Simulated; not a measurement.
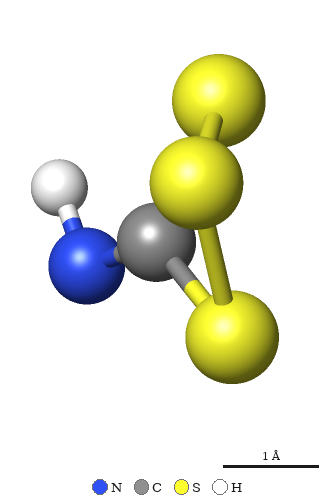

CHNS₃ (coarse preliminary run), before the relaxation. The picture is a ball-and-stick view, seen from a free direction.

The start comes from a force field.

The calculation used an electronic-structure code, RKS PBE-D4/def2-SVP.

The input:
```yaml
crystal:
  periodic: [false, false, false]
  atoms:
    - {symbol: N, position_ang: [-0.456400, 1.308700, 0.543800]}
    - {symbol: C, position_ang: [0.057500, 0.333900, 0.002600]}
    - {symbol: S, position_ang: [0.467300, -1.173000, 0.669500]}
    - {symbol: S, position_ang: [-0.017900, -1.750500, -1.189500]}
    - {symbol: S, position_ang: [0.712800, 0.076600, -1.578800]}
    - {symbol: H, position_ang: [-0.721200, 1.140300, 1.506200]}
basis:
  gaussian: {orbitals: def2-SVP}
hamiltonian: {xc: pbe, dispersion: d4}
relax: {f_tol: 0.03, max_steps: 200}
```

Command:
```bash
dft run in.yaml --threads 2 --pin off --events-out ev --progress --plain --max-ram 4352MiB
```

Predict the outcome.

The energy falls by 31.4 kcal/mol in 7 geometry steps. Largest force component: 4.2 eV/Å at the start, 0.0051 eV/Å at the end. The atom that moves furthest after the best rigid fit is S4 (0.64 Å). By element the largest moves are S 0.64 Å, H 0.30 Å, N 0.17 Å, C 0.12 Å. Some distances before and after: C2–S4 2.402 → 2.713 Å, S4–S5 2.006 → 2.160 Å, S3–S4 2.006 → 2.150 Å, C2–S3 1.698 → 1.803 Å. Among the angles between lasting bonds that change: N1–C2–S5 132.8° → 122.8°, S3–C2–S5 97.8° → 104.8°, C2–S3–S4 80.4° → 86.2°. Among other motions, torsion angles change about C2–S3 by about 35°, C2–S5 by about 35°, S3–S4 by about 30°.

History of the run:

| step | E − E(0), kcal/mol | largest force component, eV/Å |
| --- | --- | --- |
| 0 | 0.00 | 4.1720 |
| 1 | -22.19 | 0.9961 |
| 2 | -26.77 | 1.7964 |
| 3 | -30.75 | 0.8465 |
| 4 | -31.15 | 0.4959 |
| 5 | -31.37 | 0.0956 |
| 6 | -31.37 | 0.0428 |
| 7 | -31.38 | 0.0051 |

Final geometry:

```xyz
6

N    -0.3309    1.4153    0.5985
C    -0.0512    0.3102    0.0516
S     0.0316   -1.3740    0.6894
S     0.5778   -1.9524   -1.3077
S     0.3731    0.1652   -1.6790
H    -0.5583    1.3717    1.6011
```

The end point in the same view:

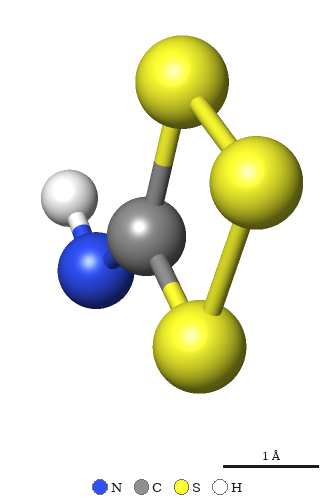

Timing: the run behind this (6 atoms in its input) needed 11 s of wall time on 2 threads of Arm Neoverse V2. The host was shared with other jobs. The program was a development build.
